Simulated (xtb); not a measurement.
# Geometry relaxation of C2H2F2OSi (part 1 of 2)

- system: C2H2F2OSi, SMILES FC=C1O[SiH]1F
- method: GFN2-xTB (xtb 6.7.1 later snapshot)

The geometry comes from this level: GFN2-xTB.

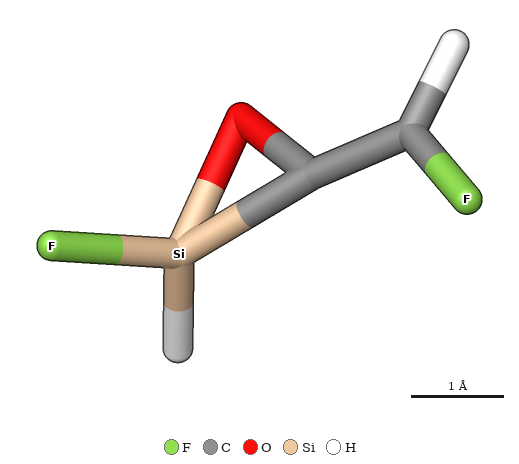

**Figure 1.** The input geometry (stick view, seen at a tilt).

Input file (mol.xyz)
```
8

F      2.44375    -0.32636    -0.67325
C      1.21732     0.04568    -1.08696
C      0.19580     0.00338    -0.26805
O     -1.16301     0.34555    -0.52658
Si    -1.02780    -0.14444     1.06168
F     -1.16930     1.03755     2.12245
H      1.20261     0.36772    -2.11834
H     -1.69937    -1.32906     1.48904
```

File input.inp
```
$chrg 0
$spin 0
$end
```

Command:
```bash
xtb mol.xyz -I input.inp --gfn 2 --opt vtight > xtb.out 2> xtb.err
```

Output
```
* xtb version 6.7.1
   ID    Z sym.   atoms
    1    9 F      1, 6
    2    6 C      2, 3
    3    8 O      4
    4   14 Si     5
    5    1 H      7, 8

           -------------------------------------------------
          |                Calculation Setup                |
           -------------------------------------------------

          program call               : xtb mol.xyz -I input.inp --gfn 2 --opt vtight
          coordinate file            : mol.xyz
          omp threads                :                     1

           -------------------------------------------------
          |                 G F N 2 - x T B                 |
           -------------------------------------------------

      * Hamiltonian:
        H0-scaling (s, p, d)           1.850000    2.230000    2.230000
        zeta-weighting                 0.500000
      * Dispersion:
        s8                             2.700000
        a1                             0.520000
        a2                             5.000000
        s9                             5.000000
      * Repulsion:
        kExp                           1.500000    1.000000
        rExp                           1.000000
      * Coulomb:
        alpha                          2.000000
        third order                    shell-resolved
        anisotropic                    true
        a3                             3.000000
        a5                             4.000000
        cn-shift                       1.200000
        cn-exp                         4.000000
        max-rad                        5.000000

          ...................................................
          :                      SETUP                      :
          :.................................................:
          :  # basis functions                  32          :
          :  # atomic orbitals                  31          :
          :  # shells                           15          :
          :  # electrons                        34          :
          :  max. iterations                   250          :
          :  Hamiltonian                  GFN2-xTB          :
          :  restarted?                      false          :
          :  GBSA solvation                  false          :
          :  PC potential                    false          :
          :  electronic temp.          300.0000000     K    :
          :  accuracy                    1.0000000          :
          :  -> integral cutoff          0.2500000E+02      :
          :  -> integral neglect         0.1000000E-07      :
          :  -> SCF convergence          0.1000000E-05 Eh   :
          :  -> wf. convergence          0.1000000E-03 e    :
          :  Broyden damping             0.4000000          :
          :  net charge                          0          :
          :  unpaired electrons                  0          :
          ...................................................

 iter      E             dE          RMSdq      gap      omega  full diag
   1    -20.6317172 -0.206317E+02  0.807E+00    4.86       0.0  T
   2    -20.6978331 -0.661159E-01  0.394E+00    4.10       1.0  T
   3    -20.6922487  0.558444E-02  0.294E+00    4.61       1.0  T
   4    -20.7167909 -0.245422E-01  0.935E-01    4.41       1.0  T
   5    -20.7193054 -0.251453E-02  0.419E-01    4.38       1.0  T
   6    -20.7192227  0.826585E-04  0.217E-01    4.48       1.0  T
   7    -20.7194743 -0.251590E-03  0.972E-02    4.42       1.0  T
   8    -20.7194831 -0.874093E-05  0.379E-02    4.43       1.0  T
   9    -20.7194826  0.524335E-06  0.170E-02    4.42       2.1  T
  10    -20.7194836 -0.104000E-05  0.500E-03    4.43       7.1  T
  11    -20.7194836 -0.242749E-07  0.292E-03    4.43      12.1  T
  12    -20.7194837 -0.488681E-07  0.309E-04    4.43     114.5  T
  13    -20.7194837  0.139458E-09  0.302E-04    4.43     117.0  T

   *** convergence criteria satisfied after 13 iterations ***

         #    Occupation            Energy/Eh            Energy/eV
      -------------------------------------------------------------
         1        2.0000           -0.8928001             -24.2943
       ...           ...                  ...                  ...
        11        2.0000           -0.5379811             -14.6392
        12        2.0000           -0.5317359             -14.4693
        13        2.0000           -0.5144165             -13.9980
        14        2.0000           -0.4971631             -13.5285
        15        2.0000           -0.4814623             -13.1013
        16        2.0000           -0.4179128             -11.3720
        17        2.0000           -0.4112235             -11.1900 (HOMO)
        18                         -0.2485085              -6.7623 (LUMO)
        19                         -0.2310888              -6.2882
        20                         -0.1696577              -4.6166
        21                         -0.1484237              -4.0388
        22                         -0.0854590              -2.3255
       ...                                ...                  ...
        31                          0.9752285              26.5373
      -------------------------------------------------------------
                  HL-Gap            0.1627150 Eh            4.4277 eV
             Fermi-level           -0.3298660 Eh           -8.9761 eV

 SCC (total)                   0 d,  0 h,  0 min,  0.004 sec
 SCC setup                      ...        0 min,  0.000 sec (  1.245%)
 Dispersion                     ...        0 min,  0.000 sec (  0.602%)
 classical contributions        ...        0 min,  0.000 sec (  0.114%)
 integral evaluation            ...        0 min,  0.001 sec ( 13.357%)
 iterations                     ...        0 min,  0.002 sec ( 60.340%)
 molecular gradient             ...        0 min,  0.001 sec ( 22.501%)
 printout                       ...        0 min,  0.000 sec (  1.614%)

         :::::::::::::::::::::::::::::::::::::::::::::::::::::
         ::                     SUMMARY                     ::
         :::::::::::::::::::::::::::::::::::::::::::::::::::::
         :: total energy             -20.572133201152 Eh    ::
         :: gradient norm              0.000883781316 Eh/a0 ::
         :: HOMO-LUMO gap              4.427700691701 eV    ::
         ::.................................................::
         :: SCC energy               -20.719482077718 Eh    ::
         :: -> isotropic ES            0.056669199761 Eh    ::
         :: -> anisotropic ES         -0.002954937546 Eh    ::
         :: -> anisotropic XC         -0.003544057939 Eh    ::
         :: -> dispersion             -0.004383683839 Eh    ::
         :: repulsion energy           0.147348876566 Eh    ::
         :: add. restraining           0.000000000000 Eh    ::
         :: total charge              -0.000000000000 e     ::
         :::::::::::::::::::::::::::::::::::::::::::::::::::::

      -----------------------------------------------------------
     |                   =====================                   |
     |                        A N C O P T                        |
     |                   =====================                   |
     |               Approximate Normal Coordinate               |
     |                Rational Function Optimizer                |
      -----------------------------------------------------------

          ...................................................
          :                      SETUP                      :
          :.................................................:
          :   optimization level         verytight          :
          :   max. optcycles                   200          :
          :   ANC micro-cycles                  20          :
          :   degrees of freedom                18          :
          :.................................................:
          :   RF solver                   davidson          :
          :   write xtbopt.log                true          :
          :   linear?                        false          :
          :   energy convergence         0.1000000E-06 Eh   :
          :   grad. convergence          0.2000000E-03 Eh/α :
          :   maximum RF displ.          1.0000000          :
          :   Hlow (freq-cutoff)         0.1000000E-01      :
          :   Hmax (freq-cutoff)         5.0000000          :
          :   S6 in model hess.         20.0000000          :
          ...................................................

generating ANC from exact Hessian ...
Using Lindh-Hessian (1995)
 Shifting diagonal of input Hessian by    5.9214406576072430E-003
 Lowest  eigenvalues of input Hessian
    0.000000    0.000000    0.000000    0.000000    0.000000    0.000000
    0.010000    0.015803    0.029555    0.046994    0.081777    0.100728
    0.145110    0.169446    0.176033    0.278071    0.360700    0.501934
 Highest eigenvalues
    0.870098    1.144201    1.458813    1.662711    1.911518    2.302222

........................................................................
.............................. CYCLE    1 ..............................
........................................................................

 iter      E             dE          RMSdq      gap      omega  full diag
   1    -20.7194837 -0.207195E+02  0.471E-05    4.43       0.0  T
   2    -20.7194837 -0.413891E-11  0.273E-05    4.43    1295.8  T
   3    -20.7194837 -0.382627E-11  0.117E-05    4.43    3017.9  T
     SCC iter.                  ...        0 min,  0.001 sec
     gradient                   ...        0 min,  0.001 sec
 * total energy  :   -20.5721332 Eh     change       -0.4346781E-09 Eh
   gradient norm :     0.0008833 Eh/α   predicted     0.0000000E+00 (-100.00%)
   displ. norm   :     0.0080742 α      lambda       -0.2001542E-05
   maximum displ.:     0.0054883 α      in ANC's #4, #2, #3, ...

........................................................................
.............................. CYCLE    2 ..............................
........................................................................

 iter      E             dE          RMSdq      gap      omega  full diag
   1    -20.7194971 -0.207195E+02  0.135E-02    4.43       0.0  T
   2    -20.7194971 -0.808242E-07  0.832E-03    4.43       4.2  T
   3    -20.7194971  0.281919E-07  0.571E-03    4.43       6.2  T
   4    -20.7194972 -0.777342E-07  0.176E-03    4.43      20.1  T
   5    -20.7194972 -0.908992E-08  0.806E-04    4.43      43.8  T
   6    -20.7194972 -0.667683E-09  0.367E-04    4.43      96.4  T
     SCC iter.                  ...        0 min,  0.001 sec
     gradient                   ...        0 min,  0.001 sec
 * total energy  :   -20.5721337 Eh     change       -0.4486629E-06 Eh
   gradient norm :     0.0004768 Eh/α   predicted    -0.1001386E-05 ( 123.19%)
   displ. norm   :     0.0074142 α      lambda       -0.1515883E-05
   maximum displ.:     0.0058429 α      in ANC's #2, #4, #3, ...

........................................................................
.............................. CYCLE    3 ..............................
........................................................................

 iter      E             dE          RMSdq      gap      omega  full diag
   1    -20.7195059 -0.207195E+02  0.881E-03    4.43       0.0  T
   2    -20.7195059 -0.206639E-07  0.572E-03    4.43       6.2  T
   3    -20.7195059  0.227535E-07  0.386E-03    4.43       9.1  T
   4    -20.7195060 -0.495334E-07  0.789E-04    4.43      44.8  T
   5    -20.7195060 -0.133966E-08  0.413E-04    4.43      85.6  T
     SCC iter.                  ...        0 min,  0.001 sec
     gradient                   ...        0 min,  0.001 sec
 * total energy  :   -20.5721345 Eh     change       -0.8225530E-06 Eh
   gradient norm :     0.0004033 Eh/α   predicted    -0.7582588E-06 (  -7.82%)
   displ. norm   :     0.0025020 α      lambda       -0.2963741E-06
   maximum displ.:     0.0019727 α      in ANC's #1, #6, #4, ...

........................................................................
.............................. CYCLE    4 ..............................
........................................................................

 iter      E             dE          RMSdq      gap      omega  full diag
   1    -20.7194949 -0.207195E+02  0.547E-03    4.43       0.0  T
   2    -20.7194949 -0.949434E-08  0.342E-03    4.43      10.3  T
   3    -20.7194949  0.496558E-08  0.146E-03    4.43      24.2  T
   4    -20.7194949 -0.619467E-08  0.559E-04    4.43      63.2  T
   5    -20.7194949 -0.132364E-08  0.218E-04    4.43     162.0  T
     SCC iter.                  ...        0 min,  0.001 sec
     gradient                   ...        0 min,  0.001 sec
 * total energy  :   -20.5721347 Eh     change       -0.2132571E-06 Eh
   gradient norm :     0.0000874 Eh/α   predicted    -0.1478151E-06 ( -30.69%)
   displ. norm   :     0.0028819 α      lambda       -0.7542474E-07
   maximum displ.:     0.0027343 α      in ANC's #1, #4, #9, ...

........................................................................
.............................. CYCLE    5 ..............................
........................................................................

 iter      E             dE          RMSdq      gap      omega  full diag
   1    -20.7194893 -0.207195E+02  0.303E-03    4.43       0.0  T
   2    -20.7194893 -0.357716E-09  0.184E-03    4.43      19.2  T
   3    -20.7194893  0.340906E-08  0.770E-04    4.43      45.9  T
   4    -20.7194893 -0.386452E-08  0.150E-04    4.43     235.3  T
     SCC iter.                  ...        0 min,  0.001 sec
     gradient                   ...        0 min,  0.001 sec
 * total energy  :   -20.5721347 Eh     change       -0.5767602E-07 Eh
   gradient norm :     0.0000830 Eh/α   predicted    -0.3700182E-07 ( -35.85%)
   displ. norm   :     0.0015157 α      lambda       -0.4004711E-07
   maximum displ.:     0.0009865 α      in ANC's #2, #9, #4, ...

   *** GEOMETRY OPTIMIZATION CONVERGED AFTER 5 ITERATIONS ***

------------------------------------------------------------------------
 total energy gain   :        -0.0000015 Eh       -0.0010 kcal/mol
 total RMSD          :         0.0028161 a0        0.0015 Å
 total power (kW/mol):        -0.0008100 (step)   -0.3535 (real)
------------------------------------------------------------------------
```

Time and hardware: the xtb run behind this (8 atoms in its input) took 0.03 s on one thread of Arm Neoverse V2. The host was shared with other jobs, which can slow a run.
